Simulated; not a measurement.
## Molecular dynamics of BSiSbH$_{3}$OF (part 1 of 3)

System: BSiSbH$_{3}$OF.
Method: RKS B3LYP-D4/def2-SVP.

It belongs to a series of runs on one base structure; here: dynamics from the highest image of the converged band. Figures and captions count atoms from 1; the log counts them from 0 in places.

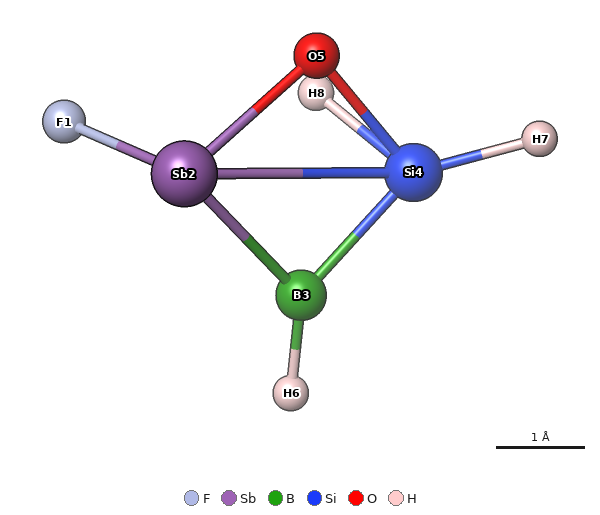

Figure 1. The input geometry (ball-and-stick view, seen on its broad side; atoms are numbered from 1 in the order of the input). Sticks mark near contacts.

Key numbers:

| quantity | value |
| --- | --- |
| outcome | finished |
| mean temperature over the second half | 1671 K |
| trajectory | 200 steps, 100 fs |
| ensemble | nve |
| temperature in the input | 100.0 K |
| time step | 0.5 fs |
| potential energy (last step) | −19899.5845 eV |
| mean-field energy (last step) | −19899.2068 eV |
| largest force (length of the vector) (last step) | 2.956 eV/Å |
| hardware | 2 threads of AMD EPYC (Zen 5), 16 GiB of memory available, shared host |
| wall time | 4.1 min (CPU time 7.8 min) |
| peak memory | 0.25 GiB |

Remarks:

So short a trajectory is not equilibrated.

Input file:
```yaml
crystal:
  periodic: [false, false, false]
  atoms:
    - { symbol: F, position_ang: [-2.562417, -0.39861, 1.028778] }
    - { symbol: Sb, position_ang: [-1.550076, 0.843589, -0.085891] }
    - { symbol: B, position_ang: [0.531038, 0.848968, 0.833858] }
    - { symbol: Si, position_ang: [1.089545, -0.215249, -0.627697] }
    - { symbol: O, position_ang: [-0.579349, -0.640325, -1.24748] }
    - { symbol: H, position_ang: [1.005241, 1.323869, 1.825127] }
    - { symbol: H, position_ang: [2.151038, -0.511476, -1.622853] }
    - { symbol: H, position_ang: [0.007179, -1.307865, -0.159543] }
basis:
  gaussian: { orbitals: def2-SVP }
hamiltonian:
  xc: b3lyp
  dispersion: d4
md:
  timestep: 0.5
  n_steps: 200
  ensemble: nve
  temperature: 100.0
  initial_velocities: maxwell_boltzmann
  seed: 5032
```

Run as:
```bash
dft run input.yaml --threads 2 --pin off --max-ram 3072MiB --backend cpu --events-out ev --progress --plain --runs-dir out
```

What the program printed:
```
Engine: dft, x86_64-unknown-linux-gnu
Functional definition: B3LYP
  parameter a0 = 0.2
  parameter ax = 0.72
  parameter ac = 0.81
  exchange = (1 - a0 - ax)*slater_x + ax*b88_x + a0*exact_x
  correlation = (1 - ac)*vwn_rpa_c + ac*lyp_c
1141 factors; integrals over basis functions are off by at most 3.0e-4 eV
mean field evaluation 1: about -19889.2463 eV, gradient 6.2e1 eV
mean field evaluation 2: about -19850.6947 eV, gradient 1.5e2 eV
mean field evaluation 4: about -19896.9648 eV, gradient 1.6e1 eV
mean field evaluation 8: about -19897.6141 eV, gradient 5.1e-1 eV
mean field evaluation 16: about -19897.6457 eV, gradient 1.3e-4 eV
mean field -19897.64565864 eV, -731.2249908466 hartree, gradient 3.6e-5 eV, S^2 0.000000; 0 other end points of the search recorded, 0 dependent functions left out
the calculation of the forces begins
reference -19897.64589568 eV, -731.2249995573 hartree; 31, 31 occupied and 70, 70 virtual orbitals, 1141 factors
md step     0: t =     0.00 fs  T =   100.0 K  F+E_penalty+E_count = -19898.02681097 eV  E_kin = 0.077556 eV  conserved = -19897.94925497 eV  (30 SCF iters)
these checks for a lower state are left out or cut short: starts, cluster_reference, orbital_swaps, neighbouring_geometries, increment
1141 factors; integrals over basis functions are off by at most 2.9e-4 eV
mean field -19897.64497602 eV, -731.2249657605 hartree, gradient 1.2e-5 eV, S^2 0.000000; 0 other end points of the search recorded, 0 dependent functions left out
the calculation of the forces begins
reference -19897.64521308 eV, -731.2249744723 hartree; 31, 31 occupied and 70, 70 virtual orbitals, 1141 factors
md step     1: t =     0.50 fs  T =    99.3 K  F+E_penalty+E_count = -19898.02624391 eV  E_kin = 0.076994 eV  conserved = -19897.94925016 eV  (29 SCF iters)
[... from here on the SCF iterations and repeated set-up lines of each step are left out, up to the last step ...]
md step     2: t =     1.00 fs  T =    97.3 K  F+E_penalty+E_count = -19898.02470136 eV  E_kin = 0.075466 eV  conserved = -19897.94923545 eV  (29 SCF iters)
md step     3: t =     1.50 fs  T =    94.4 K  F+E_penalty+E_count = -19898.02242159 eV  E_kin = 0.073209 eV  conserved = -19897.94921250 eV  (29 SCF iters)
md step     4: t =     2.00 fs  T =    91.0 K  F+E_penalty+E_count = -19898.01977342 eV  E_kin = 0.070589 eV  conserved = -19897.94918396 eV  (28 SCF iters)
md step     5: t =     2.50 fs  T =    87.8 K  F+E_penalty+E_count = -19898.01721388 eV  E_kin = 0.068061 eV  conserved = -19897.94915316 eV  (29 SCF iters)
md step     6: t =     3.00 fs  T =    85.2 K  F+E_penalty+E_count = -19898.01523789 eV  E_kin = 0.066115 eV  conserved = -19897.94912321 eV  (29 SCF iters)
md step     7: t =     3.50 fs  T =    84.1 K  F+E_penalty+E_count = -19898.01433049 eV  E_kin = 0.065234 eV  conserved = -19897.94909605 eV  (29 SCF iters)
md step     8: t =     4.00 fs  T =    84.9 K  F+E_penalty+E_count = -19898.01493319 eV  E_kin = 0.065861 eV  conserved = -19897.94907260 eV  (29 SCF iters)
md step     9: t =     4.50 fs  T =    88.2 K  F+E_penalty+E_count = -19898.01743109 eV  E_kin = 0.068379 eV  conserved = -19897.94905206 eV  (30 SCF iters)
md step    10: t =     5.00 fs  T =    94.3 K  F+E_penalty+E_count = -19898.02216649 eV  E_kin = 0.073134 eV  conserved = -19897.94903210 eV  (30 SCF iters)
md step    11: t =     5.50 fs  T =   103.8 K  F+E_penalty+E_count = -19898.02947676 eV  E_kin = 0.080467 eV  conserved = -19897.94900943 eV  (30 SCF iters)
md step    12: t =     6.00 fs  T =   117.0 K  F+E_penalty+E_count = -19898.03974883 eV  E_kin = 0.090769 eV  conserved = -19897.94898009 eV  (35 SCF iters)
md step    13: t =     6.50 fs  T =   134.8 K  F+E_penalty+E_count = -19898.05348138 eV  E_kin = 0.104540 eV  conserved = -19897.94894088 eV  (36 SCF iters)
md step    14: t =     7.00 fs  T =   157.9 K  F+E_penalty+E_count = -19898.07134012 eV  E_kin = 0.122450 eV  conserved = -19897.94888974 eV  (35 SCF iters, 3 dispersion substeps)
md step    15: t =     7.50 fs  T =   187.4 K  F+E_penalty+E_count = -19898.09419679 eV  E_kin = 0.145371 eV  conserved = -19897.94882629 eV  (36 SCF iters, 3 dispersion substeps)
md step    16: t =     8.00 fs  T =   224.9 K  F+E_penalty+E_count = -19898.12314088 eV  E_kin = 0.174388 eV  conserved = -19897.94875250 eV  (35 SCF iters, 3 dispersion substeps)
md step    17: t =     8.50 fs  T =   271.8 K  F+E_penalty+E_count = -19898.15945697 eV  E_kin = 0.210784 eV  conserved = -19897.94867312 eV  (35 SCF iters, 3 dispersion substeps)
md step    18: t =     9.00 fs  T =   330.0 K  F+E_penalty+E_count = -19898.20456186 eV  E_kin = 0.255967 eV  conserved = -19897.94859504 eV  (35 SCF iters, 3 dispersion substeps)
md step    19: t =     9.50 fs  T =   401.5 K  F+E_penalty+E_count = -19898.25990133 eV  E_kin = 0.311373 eV  conserved = -19897.94852802 eV  (32 SCF iters, 3 dispersion substeps)
md step    20: t =    10.00 fs  T =   487.8 K  F+E_penalty+E_count = -19898.32680563 eV  E_kin = 0.378321 eV  conserved = -19897.94848475 eV  (35 SCF iters, 3 dispersion substeps)
md step    21: t =    10.50 fs  T =   590.3 K  F+E_penalty+E_count = -19898.40630686 eV  E_kin = 0.457829 eV  conserved = -19897.94847749 eV  (35 SCF iters, 3 dispersion substeps)
md step    22: t =    11.00 fs  T =   709.7 K  F+E_penalty+E_count = -19898.49894017 eV  E_kin = 0.550420 eV  conserved = -19897.94851970 eV  (34 SCF iters, 3 dispersion substeps)
md step    23: t =    11.50 fs  T =   845.7 K  F+E_penalty+E_count = -19898.60453863 eV  E_kin = 0.655916 eV  conserved = -19897.94862259 eV  (36 SCF iters, 3 dispersion substeps)
md step    24: t =    12.00 fs  T =   997.0 K  F+E_penalty+E_count = -19898.72205253 eV  E_kin = 0.773258 eV  conserved = -19897.94879502 eV  (35 SCF iters, 3 dispersion substeps)
md step    25: t =    12.50 fs  T =  1160.9 K  F+E_penalty+E_count = -19898.84941620 eV  E_kin = 0.900376 eV  conserved = -19897.94903995 eV  (36 SCF iters, 3 dispersion substeps)
md step    26: t =    13.00 fs  T =  1333.4 K  F+E_penalty+E_count = -19898.98350354 eV  E_kin = 1.034151 eV  conserved = -19897.94935222 eV  (36 SCF iters, 3 dispersion substeps)
md step    27: t =    13.50 fs  T =  1509.2 K  F+E_penalty+E_count = -19899.12020686 eV  E_kin = 1.170489 eV  conserved = -19897.94971825 eV  (34 SCF iters, 3 dispersion substeps)
md step    28: t =    14.00 fs  T =  1682.1 K  F+E_penalty+E_count = -19899.25465986 eV  E_kin = 1.304547 eV  conserved = -19897.95011319 eV  (35 SCF iters, 3 dispersion substeps)
md step    29: t =    14.50 fs  T =  1845.3 K  F+E_penalty+E_count = -19899.38161360 eV  E_kin = 1.431112 eV  conserved = -19897.95050161 eV  (35 SCF iters, 3 dispersion substeps)
md step    30: t =    15.00 fs  T =  1992.3 K  F+E_penalty+E_count = -19899.49595205 eV  E_kin = 1.545111 eV  conserved = -19897.95084066 eV  (34 SCF iters, 3 dispersion substeps)
md step    31: t =    15.50 fs  T =  2117.4 K  F+E_penalty+E_count = -19899.59328661 eV  E_kin = 1.642194 eV  conserved = -19897.95109241 eV  (34 SCF iters, 3 dispersion substeps)
md step    32: t =    16.00 fs  T =  2216.8 K  F+E_penalty+E_count = -19899.67046620 eV  E_kin = 1.719229 eV  conserved = -19897.95123715 eV  (35 SCF iters, 3 dispersion substeps)
md step    33: t =    16.50 fs  T =  2288.1 K  F+E_penalty+E_count = -19899.72584226 eV  E_kin = 1.774567 eV  conserved = -19897.95127546 eV  (34 SCF iters, 5 dispersion substeps)
md step    34: t =    17.00 fs  T =  2331.3 K  F+E_penalty+E_count = -19899.75927339 eV  E_kin = 1.808055 eV  conserved = -19897.95121818 eV  (34 SCF iters, 5 dispersion substeps)
md step    35: t =    17.50 fs  T =  2347.8 K  F+E_penalty+E_count = -19899.77195151 eV  E_kin = 1.820863 eV  conserved = -19897.95108830 eV  (34 SCF iters, 5 dispersion substeps)
md step    36: t =    18.00 fs  T =  2340.5 K  F+E_penalty+E_count = -19899.76607763 eV  E_kin = 1.815161 eV  conserved = -19897.95091697 eV  (35 SCF iters, 5 dispersion substeps)
md step    37: t =    18.50 fs  T =  2312.8 K  F+E_penalty+E_count = -19899.74444151 eV  E_kin = 1.793709 eV  conserved = -19897.95073233 eV  (34 SCF iters, 5 dispersion substeps)
md step    38: t =    19.00 fs  T =  2268.6 K  F+E_penalty+E_count = -19899.70999846 eV  E_kin = 1.759447 eV  conserved = -19897.95055162 eV  (31 SCF iters, 5 dispersion substeps)
md step    39: t =    19.50 fs  T =  2211.4 K  F+E_penalty+E_count = -19899.66547797 eV  E_kin = 1.715094 eV  conserved = -19897.95038427 eV  (34 SCF iters, 5 dispersion substeps)
md step    40: t =    20.00 fs  T =  2144.1 K  F+E_penalty+E_count = -19899.61307592 eV  E_kin = 1.662844 eV  conserved = -19897.95023145 eV  (34 SCF iters, 5 dispersion substeps)
md step    41: t =    20.50 fs  T =  2068.7 K  F+E_penalty+E_count = -19899.55450446 eV  E_kin = 1.604415 eV  conserved = -19897.95008946 eV  (34 SCF iters, 5 dispersion substeps)
md step    42: t =    21.00 fs  T =  1987.5 K  F+E_penalty+E_count = -19899.49140307 eV  E_kin = 1.541445 eV  conserved = -19897.94995807 eV  (34 SCF iters, 5 dispersion substeps)
md step    43: t =    21.50 fs  T =  1902.8 K  F+E_penalty+E_count = -19899.42555158 eV  E_kin = 1.475710 eV  conserved = -19897.94984161 eV  (34 SCF iters, 5 dispersion substeps)
md step    44: t =    22.00 fs  T =  1816.7 K  F+E_penalty+E_count = -19899.35870045 eV  E_kin = 1.408957 eV  conserved = -19897.94974315 eV  (34 SCF iters, 5 dispersion substeps)
md step    45: t =    22.50 fs  T =  1731.3 K  F+E_penalty+E_count = -19899.29237017 eV  E_kin = 1.342708 eV  conserved = -19897.94966258 eV  (34 SCF iters, 5 dispersion substeps)
md step    46: t =    23.00 fs  T =  1648.1 K  F+E_penalty+E_count = -19899.22779442 eV  E_kin = 1.278198 eV  conserved = -19897.94959646 eV  (34 SCF iters, 5 dispersion substeps)
md step    47: t =    23.50 fs  T =  1568.4 K  F+E_penalty+E_count = -19899.16595739 eV  E_kin = 1.216414 eV  conserved = -19897.94954312 eV  (34 SCF iters, 5 dispersion substeps)
md step    48: t =    24.00 fs  T =  1493.3 K  F+E_penalty+E_count = -19899.10764127 eV  E_kin = 1.158141 eV  conserved = -19897.94950057 eV  (34 SCF iters, 5 dispersion substeps)
md step    49: t =    24.50 fs  T =  1423.5 K  F+E_penalty+E_count = -19899.05346390 eV  E_kin = 1.103996 eV  conserved = -19897.94946789 eV  (34 SCF iters, 5 dispersion substeps)
md step    50: t =    25.00 fs  T =  1359.6 K  F+E_penalty+E_count = -19899.00389369 eV  E_kin = 1.054449 eV  conserved = -19897.94944432 eV  (34 SCF iters, 5 dispersion substeps)
md step    51: t =    25.50 fs  T =  1302.0 K  F+E_penalty+E_count = -19898.95924585 eV  E_kin = 1.009816 eV  conserved = -19897.94943020 eV  (34 SCF iters, 5 dispersion substeps)
md step    52: t =    26.00 fs  T =  1251.0 K  F+E_penalty+E_count = -19898.91965596 eV  E_kin = 0.970229 eV  conserved = -19897.94942671 eV  (34 SCF iters, 5 dispersion substeps)
md step    53: t =    26.50 fs  T =  1206.4 K  F+E_penalty+E_count = -19898.88504653 eV  E_kin = 0.935614 eV  conserved = -19897.94943295 eV  (34 SCF iters, 5 dispersion substeps)
md step    54: t =    27.00 fs  T =  1167.8 K  F+E_penalty+E_count = -19898.85518036 eV  E_kin = 0.905735 eV  conserved = -19897.94944512 eV  (34 SCF iters, 5 dispersion substeps)
md step    55: t =    27.50 fs  T =  1135.3 K  F+E_penalty+E_count = -19898.82996769 eV  E_kin = 0.880511 eV  conserved = -19897.94945644 eV  (34 SCF iters, 5 dispersion substeps)
md step    56: t =    28.00 fs  T =  1109.4 K  F+E_penalty+E_count = -19898.80984538 eV  E_kin = 0.860370 eV  conserved = -19897.94947576 eV  (34 SCF iters, 5 dispersion substeps)
md step    57: t =    28.50 fs  T =  1090.6 K  F+E_penalty+E_count = -19898.79532256 eV  E_kin = 0.845790 eV  conserved = -19897.94953215 eV  (30 SCF iters, 5 dispersion substeps)
md step    58: t =    29.00 fs  T =  1078.3 K  F+E_penalty+E_count = -19898.78593405 eV  E_kin = 0.836289 eV  conserved = -19897.94964510 eV  (34 SCF iters, 5 dispersion substeps)
md step    59: t =    29.50 fs  T =  1070.4 K  F+E_penalty+E_count = -19898.78002007 eV  E_kin = 0.830198 eV  conserved = -19897.94982222 eV  (34 SCF iters, 5 dispersion substeps)
md step    60: t =    30.00 fs  T =  1063.7 K  F+E_penalty+E_count = -19898.77504730 eV  E_kin = 0.824981 eV  conserved = -19897.95006660 eV  (35 SCF iters, 5 dispersion substeps)
md step    61: t =    30.50 fs  T =  1054.0 K  F+E_penalty+E_count = -19898.76779783 eV  E_kin = 0.817433 eV  conserved = -19897.95036531 eV  (35 SCF iters, 5 dispersion substeps)
md step    62: t =    31.00 fs  T =  1036.6 K  F+E_penalty+E_count = -19898.75464728 eV  E_kin = 0.803980 eV  conserved = -19897.95066741 eV  (34 SCF iters, 5 dispersion substeps)
md step    63: t =    31.50 fs  T =  1007.7 K  F+E_penalty+E_count = -19898.73238330 eV  E_kin = 0.781519 eV  conserved = -19897.95086409 eV  (34 SCF iters, 5 dispersion substeps)
md step    64: t =    32.00 fs  T =   965.8 K  F+E_penalty+E_count = -19898.69985417 eV  E_kin = 0.749065 eV  conserved = -19897.95078912 eV  (35 SCF iters, 5 dispersion substeps)
md step    65: t =    32.50 fs  T =   915.6 K  F+E_penalty+E_count = -19898.66035955 eV  E_kin = 0.710088 eV  conserved = -19897.95027113 eV  (35 SCF iters, 3 dispersion substeps)
md step    66: t =    33.00 fs  T =   869.9 K  F+E_penalty+E_count = -19898.62391423 eV  E_kin = 0.674654 eV  conserved = -19897.94926026 eV  (35 SCF iters, 3 dispersion substeps)
md step    67: t =    33.50 fs  T =   850.4 K  F+E_penalty+E_count = -19898.60752129 eV  E_kin = 0.659539 eV  conserved = -19897.94798242 eV  (35 SCF iters, 3 dispersion substeps)
md step    68: t =    34.00 fs  T =   882.5 K  F+E_penalty+E_count = -19898.63139069 eV  E_kin = 0.684420 eV  conserved = -19897.94697059 eV  (34 SCF iters, 3 dispersion substeps)
md step    69: t =    34.50 fs  T =   985.2 K  F+E_penalty+E_count = -19898.71092511 eV  E_kin = 0.764089 eV  conserved = -19897.94683575 eV  (34 SCF iters, 3 dispersion substeps)
md step    70: t =    35.00 fs  T =  1160.7 K  F+E_penalty+E_count = -19898.84800156 eV  E_kin = 0.900161 eV  conserved = -19897.94784056 eV  (34 SCF iters, 3 dispersion substeps)
md step    71: t =    35.50 fs  T =  1389.7 K  F+E_penalty+E_count = -19899.02743316 eV  E_kin = 1.077769 eV  conserved = -19897.94966434 eV  (34 SCF iters, 3 dispersion substeps)
md step    72: t =    36.00 fs  T =  1637.7 K  F+E_penalty+E_count = -19899.22176245 eV  E_kin = 1.270162 eV  conserved = -19897.95160038 eV  (34 SCF iters, 3 dispersion substeps)
md step    73: t =    36.50 fs  T =  1867.7 K  F+E_penalty+E_count = -19899.40150276 eV  E_kin = 1.448488 eV  conserved = -19897.95301510 eV  (34 SCF iters, 3 dispersion substeps)
md step    74: t =    37.00 fs  T =  2051.2 K  F+E_penalty+E_count = -19899.54445996 eV  E_kin = 1.590820 eV  conserved = -19897.95363951 eV  (34 SCF iters, 3 dispersion substeps)
md step    75: t =    37.50 fs  T =  2174.3 K  F+E_penalty+E_count = -19899.63989130 eV  E_kin = 1.686327 eV  conserved = -19897.95356435 eV  (30 SCF iters, 3 dispersion substeps)
md step    76: t =    38.00 fs  T =  2236.4 K  F+E_penalty+E_count = -19899.68749144 eV  E_kin = 1.734443 eV  conserved = -19897.95304828 eV  (34 SCF iters, 3 dispersion substeps)
md step    77: t =    38.50 fs  T =  2245.4 K  F+E_penalty+E_count = -19899.69378930 eV  E_kin = 1.741442 eV  conserved = -19897.95234693 eV  (34 SCF iters, 3 dispersion substeps)
md step    78: t =    39.00 fs  T =  2213.6 K  F+E_penalty+E_count = -19899.66845034 eV  E_kin = 1.716811 eV  conserved = -19897.95163910 eV  (34 SCF iters, 3 dispersion substeps)
md step    79: t =    39.50 fs  T =  2154.2 K  F+E_penalty+E_count = -19899.62169573 eV  E_kin = 1.670678 eV  conserved = -19897.95101780 eV  (34 SCF iters, 3 dispersion substeps)
md step    80: t =    40.00 fs  T =  2079.0 K  F+E_penalty+E_count = -19899.56292812 eV  E_kin = 1.612403 eV  conserved = -19897.95052478 eV  (34 SCF iters, 3 dispersion substeps)
md step    81: t =    40.50 fs  T =  1997.8 K  F+E_penalty+E_count = -19899.49956972 eV  E_kin = 1.549396 eV  conserved = -19897.95017341 eV  (34 SCF iters, 3 dispersion substeps)
md step    82: t =    41.00 fs  T =  1915.8 K  F+E_penalty+E_count = -19899.43575890 eV  E_kin = 1.485850 eV  conserved = -19897.94990882 eV  (34 SCF iters, 3 dispersion substeps)
md step    83: t =    41.50 fs  T =  1836.6 K  F+E_penalty+E_count = -19899.37411615 eV  E_kin = 1.424426 eV  conserved = -19897.94969011 eV  (34 SCF iters, 3 dispersion substeps)
```
